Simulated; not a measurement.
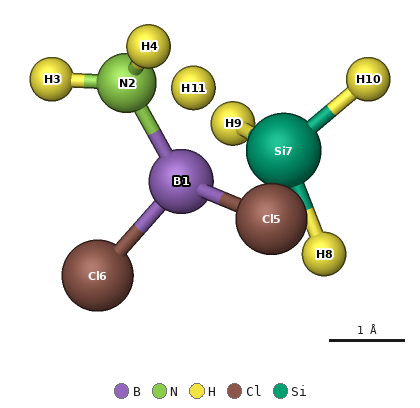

The input geometry (ball-and-stick view, seen at a tilt; atoms are numbered from 1 in the order of the input).

## Molecular dynamics, with input and output: BSiNH$_{6}$Cl$_{2}$ (part 1 of 4)

System: BSiNH$_{6}$Cl$_{2}$.
Method: RKS PBE-D4/6-31G*.

It belongs to a series of runs on one base structure; here: dynamics from the highest image of the converged band. Figures and captions count atoms from 1; the log counts them from 0 in places.

The input:
```yaml
crystal:
  periodic: [false, false, false]
  atoms:
    - { symbol: B, position_ang: [-0.230464, 0.238064, 0.418897] }
    - { symbol: "N", position_ang: [0.291904, -0.340849, 1.76054] }
    - { symbol: H, position_ang: [-0.295527, -1.023589, 2.242631] }
    - { symbol: H, position_ang: [1.294596, -0.521423, 1.835293] }
    - { symbol: Cl, position_ang: [1.06933, 0.387683, -0.849746] }
    - { symbol: Cl, position_ang: [-1.843673, -0.45684, -0.065012] }
    - { symbol: Si, position_ang: [-0.776348, 2.453894, 0.771175] }
    - { symbol: H, position_ang: [-1.231081, 2.727132, -0.626035] }
    - { symbol: H, position_ang: [-1.911329, 2.719695, 1.720253] }
    - { symbol: H, position_ang: [0.367484, 3.369094, 1.107603] }
    - { symbol: H, position_ang: [-0.128693, 0.983638, 1.661304] }
basis:
  gaussian: { orbitals: "6-31G*" }
hamiltonian:
  xc: pbe
  dispersion: d4
md:
  timestep: 0.5
  n_steps: 200
  ensemble: nve
  temperature: 300.0
  initial_velocities: maxwell_boltzmann
  seed: 5353
```

Command:
```bash
dft run input.yaml --threads 2 --pin off --max-ram 3072MiB --backend cpu --events-out ev --progress --plain --runs-dir out
```

What the program printed:
```
Engine: dft, x86_64-unknown-linux-gnu
Functional definition: PBE
  parameter kappa = 0.804
  parameter beta = 0.06672455060314922
  exchange = pbe_x(kappa = kappa, mu = beta*pi^2/3)
  correlation = pbe_c(beta = beta)
1253 factors; their error is unknown
mean field evaluation 1: about -35163.4386 eV, gradient 5.3e1 eV
mean field evaluation 2: about -35143.9721 eV, gradient 9.9e1 eV
mean field evaluation 4: about -35168.9490 eV, gradient 4.8e0 eV
mean field evaluation 8: about -35168.9510 eV, gradient 2.1e-1 eV
mean field evaluation 16: about -35168.9511 eV, gradient 4.7e-5 eV
mean field -35168.95110672 eV, -1292.4351148008 hartree, gradient 4.7e-5 eV, S^2 0.000000; 0 other end points of the search recorded, 0 dependent functions left out
the calculation of the forces begins
reference -35168.95114170 eV, -1292.4351160862 hartree; 33, 33 occupied and 66, 66 virtual orbitals, 1253 factors
md step     0: t =     0.00 fs  T =   300.0 K  F+E_penalty+E_count = -35169.26446550 eV  E_kin = 0.349002 eV  conserved = -35168.91546350 eV  (26 SCF iters)
these checks for a lower state are left out or cut short: starts, cluster_reference, orbital_swaps, neighbouring_geometries, increment
1253 factors; their error is unknown
mean field -35168.94777753 eV, -1292.4349924554 hartree, gradient 1.2e-5 eV, S^2 0.000000; 0 other end points of the search recorded, 0 dependent functions left out
the calculation of the forces begins
reference -35168.94781254 eV, -1292.4349937420 hartree; 33, 33 occupied and 66, 66 virtual orbitals, 1253 factors
md step     1: t =     0.50 fs  T =   296.3 K  F+E_penalty+E_count = -35169.26012919 eV  E_kin = 0.344712 eV  conserved = -35168.91541752 eV  (32 SCF iters, 3 dispersion substeps)
[... from here on the SCF iterations and repeated set-up lines of each step are left out, up to the last step ...]
md step     2: t =     1.00 fs  T =   285.6 K  F+E_penalty+E_count = -35169.24757774 eV  E_kin = 0.332291 eV  conserved = -35168.91528683 eV  (31 SCF iters, 3 dispersion substeps)
md step     3: t =     1.50 fs  T =   269.7 K  F+E_penalty+E_count = -35169.22889233 eV  E_kin = 0.313782 eV  conserved = -35168.91511023 eV  (31 SCF iters, 3 dispersion substeps)
md step     4: t =     2.00 fs  T =   250.9 K  F+E_penalty+E_count = -35169.20678457 eV  E_kin = 0.291846 eV  conserved = -35168.91493869 eV  (31 SCF iters, 3 dispersion substeps)
md step     5: t =     2.50 fs  T =   231.3 K  F+E_penalty+E_count = -35169.18389941 eV  E_kin = 0.269085 eV  conserved = -35168.91481405 eV  (31 SCF iters, 3 dispersion substeps)
md step     6: t =     3.00 fs  T =   212.7 K  F+E_penalty+E_count = -35169.16219665 eV  E_kin = 0.247448 eV  conserved = -35168.91474869 eV  (31 SCF iters, 3 dispersion substeps)
md step     7: t =     3.50 fs  T =   196.0 K  F+E_penalty+E_count = -35169.14273789 eV  E_kin = 0.228012 eV  conserved = -35168.91472622 eV  (31 SCF iters, 3 dispersion substeps)
md step     8: t =     4.00 fs  T =   181.5 K  F+E_penalty+E_count = -35169.12591796 eV  E_kin = 0.211201 eV  conserved = -35168.91471722 eV  (31 SCF iters, 3 dispersion substeps)
md step     9: t =     4.50 fs  T =   169.5 K  F+E_penalty+E_count = -35169.11190341 eV  E_kin = 0.197204 eV  conserved = -35168.91469975 eV  (31 SCF iters, 3 dispersion substeps)
md step    10: t =     5.00 fs  T =   160.1 K  F+E_penalty+E_count = -35169.10096920 eV  E_kin = 0.186299 eV  conserved = -35168.91467053 eV  (32 SCF iters, 3 dispersion substeps)
md step    11: t =     5.50 fs  T =   153.8 K  F+E_penalty+E_count = -35169.09356222 eV  E_kin = 0.178920 eV  conserved = -35168.91464190 eV  (31 SCF iters, 3 dispersion substeps)
md step    12: t =     6.00 fs  T =   150.8 K  F+E_penalty+E_count = -35169.09011870 eV  E_kin = 0.175486 eV  conserved = -35168.91463257 eV  (31 SCF iters, 3 dispersion substeps)
md step    13: t =     6.50 fs  T =   151.4 K  F+E_penalty+E_count = -35169.09077751 eV  E_kin = 0.176120 eV  conserved = -35168.91465754 eV  (31 SCF iters, 3 dispersion substeps)
md step    14: t =     7.00 fs  T =   155.1 K  F+E_penalty+E_count = -35169.09514679 eV  E_kin = 0.180425 eV  conserved = -35168.91472156 eV  (31 SCF iters, 3 dispersion substeps)
md step    15: t =     7.50 fs  T =   161.1 K  F+E_penalty+E_count = -35169.10223071 eV  E_kin = 0.187415 eV  conserved = -35168.91481617 eV  (31 SCF iters, 3 dispersion substeps)
md step    16: t =     8.00 fs  T =   168.2 K  F+E_penalty+E_count = -35169.11056299 eV  E_kin = 0.195641 eV  conserved = -35168.91492181 eV  (28 SCF iters, 3 dispersion substeps)
md step    17: t =     8.50 fs  T =   174.9 K  F+E_penalty+E_count = -35169.11853009 eV  E_kin = 0.203520 eV  conserved = -35168.91501016 eV  (31 SCF iters, 3 dispersion substeps)
md step    18: t =     9.00 fs  T =   180.3 K  F+E_penalty+E_count = -35169.12481397 eV  E_kin = 0.209763 eV  conserved = -35168.91505131 eV  (31 SCF iters, 3 dispersion substeps)
md step    19: t =     9.50 fs  T =   183.8 K  F+E_penalty+E_count = -35169.12880714 eV  E_kin = 0.213786 eV  conserved = -35168.91502152 eV  (32 SCF iters, 3 dispersion substeps)
md step    20: t =    10.00 fs  T =   185.7 K  F+E_penalty+E_count = -35169.13089859 eV  E_kin = 0.215987 eV  conserved = -35168.91491151 eV  (30 SCF iters, 3 dispersion substeps)
md step    21: t =    10.50 fs  T =   187.3 K  F+E_penalty+E_count = -35169.13267623 eV  E_kin = 0.217940 eV  conserved = -35168.91473591 eV  (32 SCF iters, 3 dispersion substeps)
md step    22: t =    11.00 fs  T =   191.1 K  F+E_penalty+E_count = -35169.13685516 eV  E_kin = 0.222319 eV  conserved = -35168.91453632 eV  (32 SCF iters, 3 dispersion substeps)
md step    23: t =    11.50 fs  T =   199.7 K  F+E_penalty+E_count = -35169.14663433 eV  E_kin = 0.232270 eV  conserved = -35168.91436444 eV  (32 SCF iters, 3 dispersion substeps)
md step    24: t =    12.00 fs  T =   215.4 K  F+E_penalty+E_count = -35169.16481917 eV  E_kin = 0.250563 eV  conserved = -35168.91425582 eV  (31 SCF iters, 3 dispersion substeps)
md step    25: t =    12.50 fs  T =   239.9 K  F+E_penalty+E_count = -35169.19324318 eV  E_kin = 0.279029 eV  conserved = -35168.91421440 eV  (30 SCF iters, 3 dispersion substeps)
md step    26: t =    13.00 fs  T =   273.8 K  F+E_penalty+E_count = -35169.23271130 eV  E_kin = 0.318494 eV  conserved = -35168.91421772 eV  (31 SCF iters, 3 dispersion substeps)
md step    27: t =    13.50 fs  T =   317.3 K  F+E_penalty+E_count = -35169.28335774 eV  E_kin = 0.369116 eV  conserved = -35168.91424164 eV  (30 SCF iters, 3 dispersion substeps)
md step    28: t =    14.00 fs  T =   370.3 K  F+E_penalty+E_count = -35169.34504211 eV  E_kin = 0.430747 eV  conserved = -35168.91429482 eV  (31 SCF iters, 3 dispersion substeps)
md step    29: t =    14.50 fs  T =   432.2 K  F+E_penalty+E_count = -35169.41729226 eV  E_kin = 0.502847 eV  conserved = -35168.91444515 eV  (31 SCF iters, 3 dispersion substeps)
md step    30: t =    15.00 fs  T =   501.6 K  F+E_penalty+E_count = -35169.49840840 eV  E_kin = 0.583579 eV  conserved = -35168.91482894 eV  (30 SCF iters, 3 dispersion substeps)
md step    31: t =    15.50 fs  T =   574.2 K  F+E_penalty+E_count = -35169.58364176 eV  E_kin = 0.668027 eV  conserved = -35168.91561470 eV  (29 SCF iters, 3 dispersion substeps)
md step    32: t =    16.00 fs  T =   641.4 K  F+E_penalty+E_count = -35169.66305772 eV  E_kin = 0.746190 eV  conserved = -35168.91686727 eV  (29 SCF iters, 3 dispersion substeps)
md step    33: t =    16.50 fs  T =   690.2 K  F+E_penalty+E_count = -35169.72116335 eV  E_kin = 0.802908 eV  conserved = -35168.91825546 eV  (30 SCF iters, 3 dispersion substeps)
md step    34: t =    17.00 fs  T =   708.0 K  F+E_penalty+E_count = -35169.74236374 eV  E_kin = 0.823595 eV  conserved = -35168.91876884 eV  (29 SCF iters, 3 dispersion substeps)
md step    35: t =    17.50 fs  T =   694.8 K  F+E_penalty+E_count = -35169.72541243 eV  E_kin = 0.808284 eV  conserved = -35168.91712833 eV  (28 SCF iters, 3 dispersion substeps)
md step    36: t =    18.00 fs  T =   675.5 K  F+E_penalty+E_count = -35169.69947810 eV  E_kin = 0.785894 eV  conserved = -35168.91358426 eV  (29 SCF iters, 3 dispersion substeps)
md step    37: t =    18.50 fs  T =   692.8 K  F+E_penalty+E_count = -35169.71723337 eV  E_kin = 0.805995 eV  conserved = -35168.91123877 eV  (30 SCF iters, 3 dispersion substeps)
md step    38: t =    19.00 fs  T =   772.3 K  F+E_penalty+E_count = -35169.81136501 eV  E_kin = 0.898392 eV  conserved = -35168.91297266 eV  (30 SCF iters, 3 dispersion substeps)
md step    39: t =    19.50 fs  T =   894.0 K  F+E_penalty+E_count = -35169.95721881 eV  E_kin = 1.040002 eV  conserved = -35168.91721656 eV  (30 SCF iters, 3 dispersion substeps)
md step    40: t =    20.00 fs  T =  1008.9 K  F+E_penalty+E_count = -35170.09395720 eV  E_kin = 1.173745 eV  conserved = -35168.92021227 eV  (30 SCF iters, 3 dispersion substeps)
md step    41: t =    20.50 fs  T =  1079.1 K  F+E_penalty+E_count = -35170.17589333 eV  E_kin = 1.255336 eV  conserved = -35168.92055770 eV  (29 SCF iters, 3 dispersion substeps)
md step    42: t =    21.00 fs  T =  1096.3 K  F+E_penalty+E_count = -35170.19466771 eV  E_kin = 1.275426 eV  conserved = -35168.91924175 eV  (30 SCF iters, 3 dispersion substeps)
md step    43: t =    21.50 fs  T =  1074.4 K  F+E_penalty+E_count = -35170.16752093 eV  E_kin = 1.249937 eV  conserved = -35168.91758383 eV  (29 SCF iters, 3 dispersion substeps)
md step    44: t =    22.00 fs  T =  1033.4 K  F+E_penalty+E_count = -35170.11850498 eV  E_kin = 1.202232 eV  conserved = -35168.91627325 eV  (29 SCF iters, 3 dispersion substeps)
md step    45: t =    22.50 fs  T =   990.4 K  F+E_penalty+E_count = -35170.06763481 eV  E_kin = 1.152189 eV  conserved = -35168.91544558 eV  (29 SCF iters, 3 dispersion substeps)
md step    46: t =    23.00 fs  T =   956.9 K  F+E_penalty+E_count = -35170.02815437 eV  E_kin = 1.113167 eV  conserved = -35168.91498764 eV  (30 SCF iters, 3 dispersion substeps)
md step    47: t =    23.50 fs  T =   939.6 K  F+E_penalty+E_count = -35170.00777991 eV  E_kin = 1.093028 eV  conserved = -35168.91475160 eV  (30 SCF iters, 3 dispersion substeps)
md step    48: t =    24.00 fs  T =   942.2 K  F+E_penalty+E_count = -35170.01070689 eV  E_kin = 1.096055 eV  conserved = -35168.91465233 eV  (30 SCF iters, 3 dispersion substeps)
md step    49: t =    24.50 fs  T =   966.3 K  F+E_penalty+E_count = -35170.03881859 eV  E_kin = 1.124125 eV  conserved = -35168.91469352 eV  (30 SCF iters, 3 dispersion substeps)
md step    50: t =    25.00 fs  T =  1011.4 K  F+E_penalty+E_count = -35170.09160955 eV  E_kin = 1.176648 eV  conserved = -35168.91496138 eV  (30 SCF iters, 3 dispersion substeps)
md step    51: t =    25.50 fs  T =  1073.9 K  F+E_penalty+E_count = -35170.16488732 eV  E_kin = 1.249281 eV  conserved = -35168.91560585 eV  (30 SCF iters, 3 dispersion substeps)
md step    52: t =    26.00 fs  T =  1144.8 K  F+E_penalty+E_count = -35170.24862405 eV  E_kin = 1.331834 eV  conserved = -35168.91679035 eV  (30 SCF iters, 3 dispersion substeps)
md step    53: t =    26.50 fs  T =  1208.8 K  F+E_penalty+E_count = -35170.32482431 eV  E_kin = 1.406251 eV  conserved = -35168.91857326 eV  (30 SCF iters, 3 dispersion substeps)
md step    54: t =    27.00 fs  T =  1243.7 K  F+E_penalty+E_count = -35170.36742425 eV  E_kin = 1.446798 eV  conserved = -35168.92062673 eV  (28 SCF iters, 3 dispersion substeps)
md step    55: t =    27.50 fs  T =  1226.2 K  F+E_penalty+E_count = -35170.34837050 eV  E_kin = 1.426511 eV  conserved = -35168.92185924 eV  (30 SCF iters, 3 dispersion substeps)
md step    56: t =    28.00 fs  T =  1146.9 K  F+E_penalty+E_count = -35170.25470522 eV  E_kin = 1.334199 eV  conserved = -35168.92050667 eV  (30 SCF iters, 3 dispersion substeps)
md step    57: t =    28.50 fs  T =  1029.2 K  F+E_penalty+E_count = -35170.11314624 eV  E_kin = 1.197270 eV  conserved = -35168.91587661 eV  (30 SCF iters, 3 dispersion substeps)
md step    58: t =    29.00 fs  T =   932.4 K  F+E_penalty+E_count = -35169.99568221 eV  E_kin = 1.084666 eV  conserved = -35168.91101637 eV  (30 SCF iters, 3 dispersion substeps)
md step    59: t =    29.50 fs  T =   913.2 K  F+E_penalty+E_count = -35169.97318442 eV  E_kin = 1.062326 eV  conserved = -35168.91085828 eV  (30 SCF iters, 3 dispersion substeps)
md step    60: t =    30.00 fs  T =   973.3 K  F+E_penalty+E_count = -35170.04776269 eV  E_kin = 1.132277 eV  conserved = -35168.91548520 eV  (29 SCF iters, 3 dispersion substeps)
md step    61: t =    30.50 fs  T =  1058.4 K  F+E_penalty+E_count = -35170.15133506 eV  E_kin = 1.231288 eV  conserved = -35168.92004678 eV  (29 SCF iters, 3 dispersion substeps)
md step    62: t =    31.00 fs  T =  1109.3 K  F+E_penalty+E_count = -35170.21197892 eV  E_kin = 1.290536 eV  conserved = -35168.92144282 eV  (30 SCF iters, 3 dispersion substeps)
md step    63: t =    31.50 fs  T =  1101.3 K  F+E_penalty+E_count = -35170.20142925 eV  E_kin = 1.281149 eV  conserved = -35168.92028005 eV  (30 SCF iters, 3 dispersion substeps)
md step    64: t =    32.00 fs  T =  1042.5 K  F+E_penalty+E_count = -35170.13105781 eV  E_kin = 1.212769 eV  conserved = -35168.91828846 eV  (30 SCF iters, 3 dispersion substeps)
md step    65: t =    32.50 fs  T =   955.3 K  F+E_penalty+E_count = -35170.02789742 eV  E_kin = 1.111339 eV  conserved = -35168.91655844 eV  (31 SCF iters, 3 dispersion substeps)
md step    66: t =    33.00 fs  T =   861.4 K  F+E_penalty+E_count = -35169.91747822 eV  E_kin = 1.002071 eV  conserved = -35168.91540675 eV  (31 SCF iters, 3 dispersion substeps)
md step    67: t =    33.50 fs  T =   776.2 K  F+E_penalty+E_count = -35169.81777744 eV  E_kin = 0.903032 eV  conserved = -35168.91474549 eV  (31 SCF iters, 3 dispersion substeps)
md step    68: t =    34.00 fs  T =   709.4 K  F+E_penalty+E_count = -35169.73962094 eV  E_kin = 0.825222 eV  conserved = -35168.91439878 eV  (31 SCF iters, 3 dispersion substeps)
md step    69: t =    34.50 fs  T =   665.8 K  F+E_penalty+E_count = -35169.68887325 eV  E_kin = 0.774609 eV  conserved = -35168.91426406 eV  (31 SCF iters, 3 dispersion substeps)
md step    70: t =    35.00 fs  T =   647.6 K  F+E_penalty+E_count = -35169.66780277 eV  E_kin = 0.753434 eV  conserved = -35168.91436851 eV  (30 SCF iters, 3 dispersion substeps)
md step    71: t =    35.50 fs  T =   653.1 K  F+E_penalty+E_count = -35169.67467889 eV  E_kin = 0.759824 eV  conserved = -35168.91485490 eV  (30 SCF iters, 3 dispersion substeps)
md step    72: t =    36.00 fs  T =   675.5 K  F+E_penalty+E_count = -35169.70179382 eV  E_kin = 0.785877 eV  conserved = -35168.91591643 eV  (30 SCF iters, 3 dispersion substeps)
md step    73: t =    36.50 fs  T =   700.9 K  F+E_penalty+E_count = -35169.73299711 eV  E_kin = 0.815347 eV  conserved = -35168.91764969 eV  (28 SCF iters, 3 dispersion substeps)
md step    74: t =    37.00 fs  T =   707.8 K  F+E_penalty+E_count = -35169.74314391 eV  E_kin = 0.823387 eV  conserved = -35168.91975729 eV  (30 SCF iters, 3 dispersion substeps)
md step    75: t =    37.50 fs  T =   672.9 K  F+E_penalty+E_count = -35169.70392273 eV  E_kin = 0.782771 eV  conserved = -35168.92115199 eV  (30 SCF iters, 3 dispersion substeps)
md step    76: t =    38.00 fs  T =   585.4 K  F+E_penalty+E_count = -35169.60108921 eV  E_kin = 0.681038 eV  conserved = -35168.92005088 eV  (30 SCF iters, 3 dispersion substeps)
md step    77: t =    38.50 fs  T =   467.2 K  F+E_penalty+E_count = -35169.45930206 eV  E_kin = 0.543536 eV  conserved = -35168.91576579 eV  (30 SCF iters, 3 dispersion substeps)
md step    78: t =    39.00 fs  T =   374.6 K  F+E_penalty+E_count = -35169.34718225 eV  E_kin = 0.435806 eV  conserved = -35168.91137635 eV  (31 SCF iters, 3 dispersion substeps)
md step    79: t =    39.50 fs  T =   359.5 K  F+E_penalty+E_count = -35169.32990643 eV  E_kin = 0.418262 eV  conserved = -35168.91164475 eV  (32 SCF iters, 3 dispersion substeps)
md step    80: t =    40.00 fs  T =   419.1 K  F+E_penalty+E_count = -35169.40378228 eV  E_kin = 0.487566 eV  conserved = -35168.91621603 eV  (30 SCF iters, 3 dispersion substeps)
md step    81: t =    40.50 fs  T =   499.6 K  F+E_penalty+E_count = -35169.50126823 eV  E_kin = 0.581221 eV  conserved = -35168.92004694 eV  (31 SCF iters, 3 dispersion substeps)
md step    82: t =    41.00 fs  T =   550.4 K  F+E_penalty+E_count = -35169.56072025 eV  E_kin = 0.640331 eV  conserved = -35168.92038952 eV  (30 SCF iters, 3 dispersion substeps)
md step    83: t =    41.50 fs  T =   559.5 K  F+E_penalty+E_count = -35169.56925841 eV  E_kin = 0.650832 eV  conserved = -35168.91842642 eV  (31 SCF iters, 3 dispersion substeps)
md step    84: t =    42.00 fs  T =   544.9 K  F+E_penalty+E_count = -35169.55019709 eV  E_kin = 0.633927 eV  conserved = -35168.91627046 eV  (30 SCF iters, 3 dispersion substeps)
md step    85: t =    42.50 fs  T =   531.3 K  F+E_penalty+E_count = -35169.53303674 eV  E_kin = 0.618025 eV  conserved = -35168.91501157 eV  (31 SCF iters, 3 dispersion substeps)
md step    86: t =    43.00 fs  T =   534.1 K  F+E_penalty+E_count = -35169.53603840 eV  E_kin = 0.621385 eV  conserved = -35168.91465322 eV  (31 SCF iters, 3 dispersion substeps)
md step    87: t =    43.50 fs  T =   558.7 K  F+E_penalty+E_count = -35169.56471262 eV  E_kin = 0.649971 eV  conserved = -35168.91474205 eV  (30 SCF iters, 3 dispersion substeps)
md step    88: t =    44.00 fs  T =   604.2 K  F+E_penalty+E_count = -35169.61777128 eV  E_kin = 0.702869 eV  conserved = -35168.91490255 eV  (31 SCF iters, 3 dispersion substeps)
md step    89: t =    44.50 fs  T =   668.4 K  F+E_penalty+E_count = -35169.69256011 eV  E_kin = 0.777525 eV  conserved = -35168.91503475 eV  (31 SCF iters, 3 dispersion substeps)
md step    90: t =    45.00 fs  T =   749.1 K  F+E_penalty+E_count = -35169.78666587 eV  E_kin = 0.871401 eV  conserved = -35168.91526521 eV  (30 SCF iters, 3 dispersion substeps)
md step    91: t =    45.50 fs  T =   842.7 K  F+E_penalty+E_count = -35169.89616750 eV  E_kin = 0.980352 eV  conserved = -35168.91581587 eV  (31 SCF iters, 3 dispersion substeps)
md step    92: t =    46.00 fs  T =   941.8 K  F+E_penalty+E_count = -35170.01247567 eV  E_kin = 1.095608 eV  conserved = -35168.91686770 eV  (29 SCF iters, 3 dispersion substeps)
md step    93: t =    46.50 fs  T =  1032.9 K  F+E_penalty+E_count = -35170.11996340 eV  E_kin = 1.201572 eV  conserved = -35168.91839147 eV  (31 SCF iters, 3 dispersion substeps)
md step    94: t =    47.00 fs  T =  1097.9 K  F+E_penalty+E_count = -35170.19709194 eV  E_kin = 1.277186 eV  conserved = -35168.91990634 eV  (30 SCF iters, 3 dispersion substeps)
md step    95: t =    47.50 fs  T =  1121.0 K  F+E_penalty+E_count = -35170.22444238 eV  E_kin = 1.304113 eV  conserved = -35168.92032972 eV  (30 SCF iters, 3 dispersion substeps)
md step    96: t =    48.00 fs  T =  1102.2 K  F+E_penalty+E_count = -35170.20075046 eV  E_kin = 1.282199 eV  conserved = -35168.91855149 eV  (31 SCF iters, 3 dispersion substeps)
md step    97: t =    48.50 fs  T =  1067.5 K  F+E_penalty+E_count = -35170.15700855 eV  E_kin = 1.241855 eV  conserved = -35168.91515364 eV  (31 SCF iters, 3 dispersion substeps)
md step    98: t =    49.00 fs  T =  1058.6 K  F+E_penalty+E_count = -35170.14473932 eV  E_kin = 1.231483 eV  conserved = -35168.91325656 eV  (30 SCF iters, 3 dispersion substeps)
md step    99: t =    49.50 fs  T =  1096.6 K  F+E_penalty+E_count = -35170.19100574 eV  E_kin = 1.275753 eV  conserved = -35168.91525247 eV  (31 SCF iters, 3 dispersion substeps)
```

The PBE-D4/6-31G* dynamics run behind this (11 atoms in its input) took 3.7 min of wall time on 2 threads of Intel Xeon 6975P-C (Granite Rapids), with a peak memory of 0.16 GiB. The host was shared, and the program was a development build.
